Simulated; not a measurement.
# NaI (model cell, started as CsCl type): following an unstable mode, part 2 of 2

Wanted: the energy along a soft mode of NaI (model cell, started as CsCl type) and the structure at the end.

DFT PBEsol, scalar-relativistic, plane waves, PAW.

So far, highest frequency on the path or at a solved wavevector (cm⁻¹): step 2 (response at finite wavevector) 166. Also lowest frequency on the path (cm⁻¹): step 2 -50.5.

The structure was built from a prototype and need not be the compound's stable phase.

## Step 5: Energy along the mode, all amplitudes (two of the runs are shown above)

An imaginary frequency means negative curvature, so the energy should fall and then rise again as anharmonic terms take over.

This step gave:

```
depth at the lowest point sampled  : 26.21 meV/atom
largest atomic shift at that point : 0.6 Å
```

Energy from the parent against largest atomic shift:

```
largest atomic shift (Å)  energy from the parent (meV/atom)
                   0.000                                  0
                   0.040                             -0.319
                   0.080                              -1.26
                   0.140                              -3.72
                   0.220                              -8.46
                   0.320                              -15.4
                   0.450                              -23.2
                   0.600                              -26.2
```

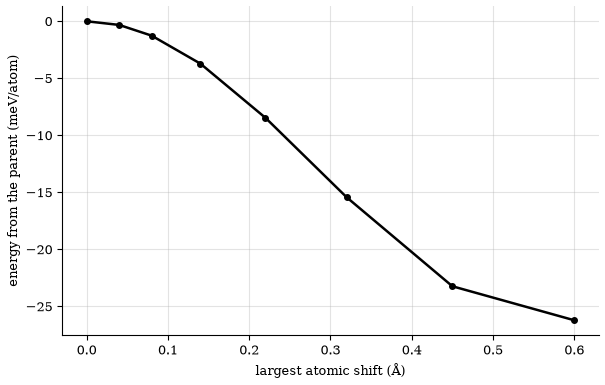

Energy from the parent, plotted against largest atomic shift.

Displacement at unit largest shift by atom:

```
atom  x (Å)  y (Å)  z (Å)  size
 Na1   0.00   0.00   0.00  0.00
 Na2   0.00   0.00   0.00  0.00
 Na3   0.00   0.00   0.00  0.00
 Na4   0.00   0.00   0.00  0.00
  I5  -1.00   0.00   0.00  1.00
  I6   1.00   0.00   0.00  1.00
  I7   1.00   0.00   0.00  1.00
  I8  -1.00   0.00   0.00  1.00
```

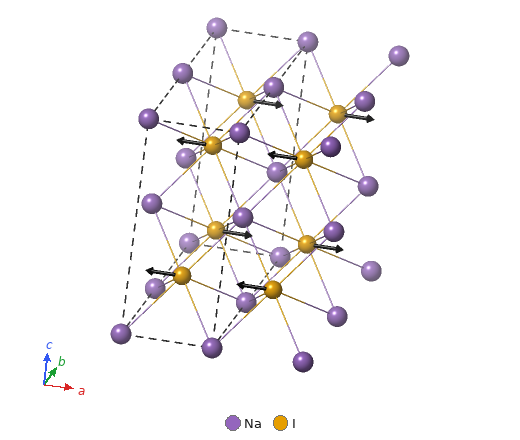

Displacement at unit largest shift as arrows, the longest 1 Å. 2×1×1 cells are drawn. Some periodic images of atoms are drawn too.

The lowest of the steps tried is the last one, at 0.6 Å, 26.2 meV/atom below the parent; the bottom of the well need not coincide with a step.

## Step 6: Relaxing from the distorted cell

Starting from the lowest point found, all atoms and the cell are let go, so that strain and other modes of the same symmetry can join in.

Contents of input.yaml:

```yaml
crystal:
  lattice:
    - [-3.987300671, 0.0, 0.0]
    - [0.0, 0.0, -7.9746013419]
    - [0.0, -7.9746013419, -3.987300671]
  atoms:
    - { symbol: Na, position: [0.0, 0.75, 0.5] }
    - { symbol: Na, position: [0.0, 0.25, 0.5] }
    - { symbol: Na, position: [0.0, 0.5, 1.0] }
    - { symbol: Na, position: [0.0, 1.0, 1.0] }
    - { symbol: I, position: [0.6504777416, 0.625, 0.25] }
    - { symbol: I, position: [0.3495222584, 0.125, 0.25] }
    - { symbol: I, position: [0.3495222584, 0.375, 0.75] }
    - { symbol: I, position: [0.6504777416, 0.875, 0.75] }
kpoints:
  mp_grid: { grid: [6, 4, 4] }
hamiltonian:
  xc: pbesol
scf:
  occupations: { method: fixed }
output:
  forces: true
  stress: true
  eigenvalues: true
relax:
  adjacent_minimum: "off"
  f_tol: 0.002
  max_steps: 120
  cell: { stress_tol: 0.03 }
```

Run with:

```console
$ dft run input.yaml --threads 4 --pin off --max-ram 7168MiB --backend cpu --events-out ev --progress --plain --runs-dir out
```

Numbers of over 12 decimals in the logs are rounded to 6 here.

The log of the run:

```text
[...]
Crystal: 8 atoms, lattice volume = 253.569 Å³
Basis set: ecut = 420 eV, 4963 PW (Γ), exchange–correlation on 54×108×120 points (8 copies of the dense FFT grid, shifted against one another)
Bands: 63, of which v1, the nominal top of the filled ones, is band 52 counted from 1 (51 counted from 0)
Symmetry: 8 space group operations
[...]
k-points: 28 of 96
[...]
SCF iter   1: F=—  HF=-35641.850391 eV  |F-HF|=—  |Δ(HF+E_count)|=         —  Δρ=2.03e-3  dr2=8.22e-3  ethr=1.77e-3  ⟨swp⟩=5.4  Hψ=5577  notcnv=0  defer=221
[...]
SCF iter   7: F=-35641.841549 eV  HF=-35641.841549 eV  |F-HF|=1.25e-8  |Δ(HF+E_count)|=   1.32e-7  Δρ=3.05e-6  dr2=3.41e-8  ethr=9.62e-11  ⟨swp⟩=17.1  Hψ=11192  notcnv=0
SCF 1 converged in 7 iterations: F = -35641.841549 eV  dr2 = 3.41e-8
[...]
relax step   1: F+E_penalty+E_count = -35641.84154913 eV  Δ(F+E_penalty+E_count) = +0.000e0 eV  max|allowed force component| = 1.076e-1 eV/Å  Δτ_max = 0.0000 Å  P = +0.714 GPa  Ω = 253.569 Å³  (7 SCF iters, dr2 threshold 1.00e-7 eV, accepted)
Crystal: 8 atoms, lattice volume = 259.606 Å³
Basis set: ecut = 420 eV, 5067 PW (Γ), exchange–correlation on 54×108×120 points (8 copies of the dense FFT grid, shifted against one another)
[...]
iter 1 solved again at ethr=1.03e-5 eV; its pass at ethr=3.10e-3 eV (dr2=1.08e-2 eV) is discarded
[...]
SCF iter   6: F=-35641.918097 eV  HF=-35641.918097 eV  |F-HF|=2.60e-8  |Δ(HF+E_count)|=   1.75e-7  Δρ=4.97e-6  dr2=7.35e-8  ethr=7.69e-10  ⟨swp⟩=14.6  Hψ=10127  notcnv=0
SCF 2 converged in 6 iterations: F = -35641.918097 eV  dr2 = 7.35e-8
[...]
relax step   2: F+E_penalty+E_count = -35641.91809671 eV  Δ(F+E_penalty+E_count) = -7.655e-2 eV  max|allowed force component| = 5.129e-2 eV/Å  Δτ_max = 0.0341 Å  P = +0.276 GPa  Ω = 259.606 Å³  energy of the carried Pulay correction = -5.274e-4 eV  (6 SCF iters, dr2 threshold 8.00e-7 eV, accepted)
Crystal: 8 atoms, lattice volume = 264.167 Å³
Basis set: ecut = 420 eV, 5137 PW (Γ), exchange–correlation on 54×108×120 points (8 copies of the dense FFT grid, shifted against one another)
[...]
SCF iter   5: F=-35641.933430 eV  HF=-35641.933430 eV  |F-HF|=4.85e-9  |Δ(HF+E_count)|=   3.44e-7  Δρ=6.96e-6  dr2=1.04e-7  ethr=6.88e-10  ⟨swp⟩=14.2  Hψ=10688  notcnv=0
SCF 3 converged in 5 iterations: F = -35641.933430 eV  dr2 = 1.04e-7
relax step   3: F+E_penalty+E_count = -35641.93343011 eV  Δ(F+E_penalty+E_count) = -1.533e-2 eV  max|allowed force component| = 5.124e-2 eV/Å  Δτ_max = 0.0306 Å  P = +0.094 GPa  Ω = 264.167 Å³  energy of the carried Pulay correction = -9.177e-4 eV  (5 SCF iters, dr2 threshold 7.16e-7 eV, accepted)
[...]
relax step   4: F+E_penalty+E_count = -35641.94686525 eV  Δ(F+E_penalty+E_count) = -1.344e-2 eV  max|allowed force component| = 5.822e-3 eV/Å  Δτ_max = 0.0942 Å  P = +0.052 GPa  Ω = 270.922 Å³  energy of the carried Pulay correction = -1.483e-3 eV  (6 SCF iters, dr2 threshold 1.64e-7 eV, accepted)
[...]
relax step   5: F+E_penalty+E_count = -35641.94668364 eV  Δ(F+E_penalty+E_count) = +1.816e-4 eV  max|allowed force component| = 7.609e-3 eV/Å  Δτ_max = 0.0029 Å  P = -0.030 GPa  Ω = 272.589 Å³  energy of the carried Pulay correction = -1.621e-3 eV  (6 SCF iters, dr2 threshold 1.56e-8 eV, rejected (line search))
[...]
relax step   6: F+E_penalty+E_count = -35641.94703297 eV  Δ(F+E_penalty+E_count) = -1.677e-4 eV  max|allowed force component| = 2.021e-4 eV/Å  Δτ_max = 0.0015 Å  P = +0.004 GPa  Ω = 271.885 Å³  energy of the carried Pulay correction = -1.563e-3 eV  (8 SCF iters, accepted)
Basis set: ecut = 420 eV, 5305 PW (Γ), exchange–correlation on 60×108×120 points (8 copies of the dense FFT grid, shifted against one another)
[...]
SCF iter   9: F=-35641.948576 eV  HF=-35641.948576 eV  |F-HF|=1.46e-11  |Δ(HF+E_count)|=  3.64e-11  Δρ=1.65e-8  dr2=1.15e-12  ethr=1.00e-12  ⟨swp⟩=18.5  Hψ=12335  notcnv=0
SCF 7 converged in 9 iterations: F = -35641.948576 eV  dr2 = 1.15e-12
relax step   7: F+E_penalty+E_count = -35641.94857592 eV  Δ(F+E_penalty+E_count) = -1.543e-3 eV  max|allowed force component| = 1.814e-4 eV/Å  Δτ_max = 0.0000 Å  P = +0.008 GPa  Ω = 271.885 Å³  stress off target by 2.17e-2 GPa  SCF on the basis re-selected at this cell (its energy is not comparable with the rows above)  (9 SCF iters)
basis re-selected at this cell: Δ(F+E_penalty+E_count) = -1.543e-3 eV, ΔP = +0.004 GPa vs the last step (what re-selecting the basis moved, of the pressure what is left beyond the Pulay correction that the steps carried, after the strain that the cell walked since its last selection, with what the two solves' SCF thresholds leave and, on support functions, any second-order correction that the steps lacked; it is no measure of the basis error at this ecutwfc). The dense FFT grid was sized anew with the basis: this SCF ran on 30×54×60 points, the steps before it on 27×54×60, so part of this shift can come from that change (see relax.cell in the input reference). [rest of the remark cut]
SCF converged after 9 iterations
Free energy (F): -35641.948576 eV
[...]
Internal energy: -35641.948576 eV  (E = F + TS)
E sigma→0 (E₀):  -35641.948576 eV
Fermi energy:    3.397089 eV
[...]
--- Forces (eV/Å), atoms counted from 1 ---
  atom   1  Na    -0.00000000     0.00000000     0.00000000
  atom   2  Na     0.00000000    -0.00000000    -0.00000000
  atom   3  Na    -0.00000000     0.00000000     0.00000000
  atom   4  Na    -0.00000000     0.00000000     0.00000000
  atom   5  I      0.00010868     0.00018140     0.00000000
  atom   6  I     -0.00010868     0.00018140     0.00000000
  atom   7  I     -0.00010868    -0.00018140    -0.00000000
  atom   8  I      0.00010868    -0.00018140    -0.00000000
  max |Σ_I F_I| component: 1.08e-19 eV/Å
--- Stress (GPa, compression-positive) ---
        0.021678      -0.000000       0.000000
       -0.000000       0.001623       0.000000
        0.000000       0.000000      -0.000091
  P = ⅓ Tr σ = 0.0077 GPa (0.077 kbar)
--- Band table (eV; the first three rows and the last of 28) ---
  k-point 0: bands = [... 48 lower, 3.1402, 3.1712, 3.2161, 3.2566, 6.2491, 8.2097, 8.3468, 8.3628, ... 7 higher]
  k-point 1: bands = [... 48 lower, 3.0946, 3.1088, 3.1604, 3.3271, 6.7030, 7.3163, 8.0653, 8.2967, ... 7 higher]
  k-point 2: bands = [... 48 lower, 3.0508, 3.1202, 3.1240, 3.3971, 6.9584, 7.3315, 7.6015, 7.9868, ... 7 higher]
  k-point 27: bands = [... 48 lower, 2.4689, 2.6104, 2.6138, 3.0103, 7.3632, 7.5702, 8.0390, 8.3206, ... 7 higher]
--- Relaxed structure (6 steps of the walk, 5 accepted, 1 SCFs on fresh bases) ---
  F+E_penalty+E_count = -35641.94857592 eV   max|allowed force component| = 1.814e-4 eV/Å   (the final SCF, on the basis selected at the relaxed cell)
  cell:  # Å, volume = 271.8850 Å³
    - [-4.291926, 0, 0]
    - [0, 2.4647347153909293e-11, -7.862078]
    - [0, -8.057415, -3.931039]
  atoms:
    - { symbol: Na, position: [2.1753105911896734e-19, 0.750000, 0.500000] }
    - { symbol: Na, position: [2.1753105911896874e-19, 0.250000, 0.5] }
    - { symbol: Na, position: [2.1753105911896787e-19, 0.500000, 1.0] }
    - { symbol: Na, position: [2.1753105911897023e-19, 1.000000, 1.0] }
    - { symbol: I, position: [0.678337, 0.622690, 0.254621] }
    - { symbol: I, position: [0.321663, 0.122690, 0.254621] }
    - { symbol: I, position: [0.321663, 0.377310, 0.745379] }
    - { symbol: I, position: [0.678337, 0.877310, 0.745379] }
```

Wall time 41 s (4 threads of Intel Xeon Platinum 8375C at 2.90GHz (Ice Lake), shared host); peak memory 0.96 GiB; 2.6 min of CPU time.

The steps of the relaxation:

```
step  energy less that of the first step (eV)  largest force component (eV/Å)  pressure (GPa)  volume (Å³)
   1                                   0.0000                          0.1076            0.71       253.57
   2                                  -0.0765                          0.0513            0.28       259.61
   3                                  -0.0919                          0.0512            0.09       264.17
   4                                  -0.1053                          0.0058            0.05       270.92
   5                                  -0.1051                          0.0076           -0.03       272.59
   6                                  -0.1055                          0.0002            0.00       271.89
  7*                                  -0.1070                          0.0002            0.01       271.89
```

Relaxation steps marked * repeat the geometry before them on a plane-wave basis chosen anew for their cell, so energy and pressure can jump there. Relaxation step 5 was tried and not accepted.

The run keeps the 8 symmetry operations that it works with, so distortions that break them were not tested.

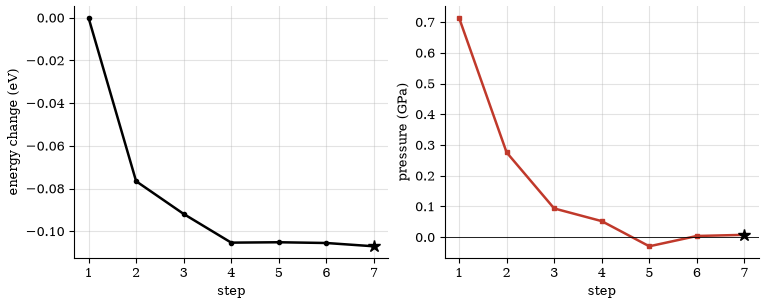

Energy and pressure along the relaxation. Stars mark steps on a basis chosen anew.

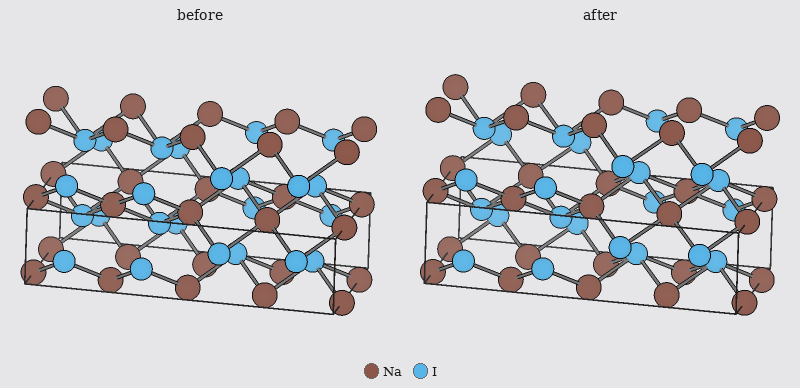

Before and after, at one scale.

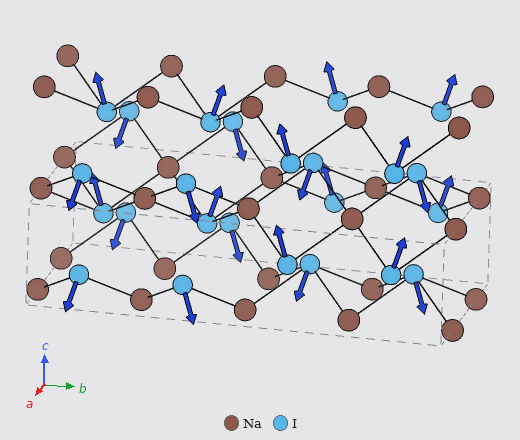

Displacements in the relaxation, exaggerated, measured against the changing cell; the longest in the cell stands for 0.13 Å. 1×1×2 conventional cells are drawn. Some periodic images of atoms are drawn too.

```
conventional cell, symmetrised  before   after  change
                         a (Å)   7.975   7.862  -1.4 %
                         b (Å)  15.949  16.115  +1.0 %
                         c (Å)   3.987   4.292  +7.6 %
              volume (Å³/atom)   31.70   33.99  +7.2 %
```

The atoms that moved most (Å, as changes of fractional coordinates times the final cell):

```
atom      dx      dy     dz  length
  I6   0.120  -0.037  0.000   0.125
  I7   0.120   0.037  0.000   0.125
  I5  -0.120  -0.037  0.000   0.125
  I8  -0.120   0.037  0.000   0.125
```

This step gave:

| Property | Result |
| --- | --- |
| pressure | 0.007737 GPa |
| gap on the k-mesh | 2.852 eV |
| volume per atom | 33.99 Å³ |

The distorted start has space group Cmme; the relaxation ends in Cmme.

## Step 7: The new phase in its own primitive cell

The relaxed structure is symmetrised, reduced to its primitive cell and relaxed tightly, as its phonons need.

Contents of input.yaml:

```yaml
crystal:
  lattice:
    - [3.931039114, -8.0574148521, 0.0]
    - [3.931039114, 8.0574148521, 0.0]
    - [0.0, 0.0, 4.2919258526]
  atoms:
    - { symbol: Na, position: [0.25, 0.25, 0.0] }
    - { symbol: Na, position: [0.75, 0.75, 0.0] }
    - { symbol: Na, position: [0.5, 0.0, 0.0] }
    - { symbol: Na, position: [0.0, 0.5, 0.0] }
    - { symbol: I, position: [0.8773103743, 0.1226896257, 0.3216633102] }
    - { symbol: I, position: [0.3773103743, 0.6226896257, 0.6783366898] }
    - { symbol: I, position: [0.1226896257, 0.8773103743, 0.6783366898] }
    - { symbol: I, position: [0.6226896257, 0.3773103743, 0.3216633102] }
kpoints:
  mp_grid: { grid: [4, 4, 6] }
hamiltonian:
  xc: pbesol
scf:
  occupations: { method: fixed }
output:
  forces: true
  stress: true
  eigenvalues: true
relax:
  adjacent_minimum: "off"
  f_tol: 0.001
  max_steps: 60
  cell: { stress_tol: 0.01 }
```

The log of the run:

```text
[...]
Crystal: 8 atoms, lattice volume = 271.885 Å³
Basis set: ecut = 420 eV, 5305 PW (Γ), exchange–correlation on 120×120×60 points (8 copies of the dense FFT grid, shifted against one another)
Bands: 63, of which v1, the nominal top of the filled ones, is band 52 counted from 1 (51 counted from 0)
Symmetry: 8 space group operations
[...]
k-points: 28 of 96
[...]
atoms:
    - { symbol: Na, position: [0.250000, 0.250000, 0] }
    - { symbol: Na, position: [0.750000, 0.750000, 0] }
    - { symbol: Na, position: [0.5, -2.7755575615628914e-17, 0] }
    - { symbol: Na, position: [-2.7755575615628914e-17, 0.5, 0] }
    - { symbol: I, position: [0.877332, 0.122668, 0.321207] }
    - { symbol: I, position: [0.377332, 0.622668, 0.678793] }
    - { symbol: I, position: [0.122668, 0.877332, 0.678793] }
    - { symbol: I, position: [0.622668, 0.377332, 0.321207] }
[key lines of the parts left out:]
SCF converged after 8 iterations
Free energy (F): -35641.948596 eV
Fermi energy:    3.380986 eV
P = ⅓ Tr σ = -0.0010 GPa (-0.010 kbar)
```

The job ended after 23 s (4 threads; peak memory 0.96 GiB).

The steps of the relaxation:

```
step  energy less that of the first step (eV)  largest force component (eV/Å)  pressure (GPa)  volume (Å³)
   1                                   0.0000                          0.0004            0.01       271.89
   2                                   0.0000                          0.0005            0.00       272.07
   3                                   0.0000                          0.0008            0.00       272.25
  4*                                   0.0000                          0.0008            0.00       272.25
```

Relaxation steps marked * repeat the geometry before them on a plane-wave basis chosen anew for their cell, so energy and pressure can jump there.

The run keeps the 8 symmetry operations that it works with, so distortions that break them were not tested.

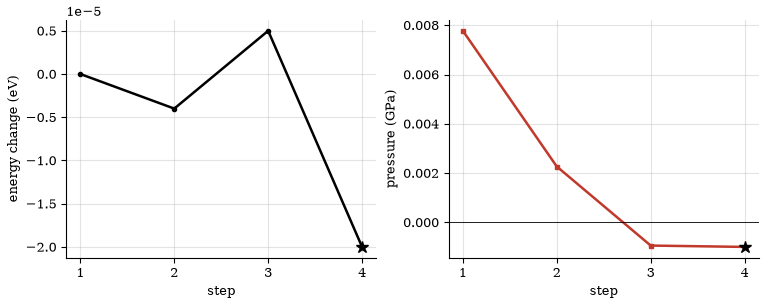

Energy and pressure along the relaxation. Stars mark steps on a basis chosen anew.

```
conventional cell, symmetrised  before   after  change
                         a (Å)   7.862   7.861  -0.0 %
                         b (Å)  16.115  16.115  +0.0 %
                         c (Å)   4.292   4.298  +0.1 %
              volume (Å³/atom)   33.99   34.03  +0.1 %
```

The relaxed structure:

```xyz
8
Lattice="3.9305 -8.0577 0.0000 3.9305 8.0577 0.0000 0.0000 0.0000 4.2980" Properties=species:S:1:pos:R:3 pbc="T T T"
Na    1.9653    0.0000    0.0000
Na    5.8958    0.0000    0.0000
Na    1.9653   -4.0289    0.0000
Na    1.9653    4.0289    0.0000
I     3.9305   -6.0809    1.3806
I     3.9305    1.9768    2.9175
I     3.9305    6.0809    2.9175
I     3.9305   -1.9768    1.3806
```

Numbers from this step:

* pressure: -9.97e-4 GPa
* gap on the k-mesh: 2.855 eV
* volume per atom: 34.03 Å³
* direct gap on mesh: 2.997 eV

The largest force component left is 0.78 meV/Å and the pressure is -0.001 GPa, within the tolerances set. The cell now holds 34.03 Å³/atom.

## Step 8: The phases reached

The phases reached along the modes that were followed are set side by side.

Energies are those of the first relaxation, on the mesh of the frozen mode; space group, volume and gap are those of the last relaxation. Phases, by row:

```
               mode frozen in  space group  energy from parent (meV/atom)  volume (Å³/atom)  gap on mesh (eV)  lowest zone-centre optical mode (cm⁻¹)  largest shift (Å)
                       parent        Pm-3m                              0              31.7             2.267                                       –                  –
q = (0, -0.5, -0.5), 51i cm⁻¹       P4/nmm                         -58.36             33.95             3.098                                    52.2              0.794
q = (0, 0.25, -0.5), 41i cm⁻¹         Cmme                         -39.59             34.03             2.855                                       –              0.766
```

## Step 9: Outcome

- unstable mode of the parent: q = (0, 0.25, -0.5), 41i cm⁻¹
- depth at the lowest point sampled: 26.2 meV/atom
- largest atomic shift at that point: 0.6 Å
- space group reached (within 0.01 Å): Cmme
- energy gained over the parent (first relaxation, on the mesh of the frozen mode): 39.6 meV/atom
- volume per atom, phase reached: 34.0 Å³
- gap on the k-mesh, phase reached: 2.86 eV

Along this mode the structure falls into Cmme, 39.6 meV/atom below the parent. At the parent's cell the well is 26.21 meV/atom deep on the steps tried, with its lowest point at a shift of 0.6 Å. That is the last step tried, so the steps alone don't bracket the bottom of the well. Relaxing atoms and cell changes the gain by +13.38 meV/atom against the lowest step (energies at zero smearing). The modes of the phase reached were not computed on this path. Of the 2 patterns followed to their end from this parent, this one ends 18.8 meV/atom above the lowest, P4/nmm. Each path keeps the symmetry of its pattern, so a lower phase may lie along a pattern not tried. Spin-orbit coupling is left out, which can matter for the heavy elements here. The starting cell was built on a prototype and not taken from a measurement, so the phase need not exist.

[Logs are printed without paths, hosts, clocks, repeated set-up lines and the standing remarks that a program may print on its own settings, such as how far it seeks lower states.]

[Hosts, paths, dates, database ids (printed as entryN), source tags and the programs' standing remarks are cut or masked in the printed files.]
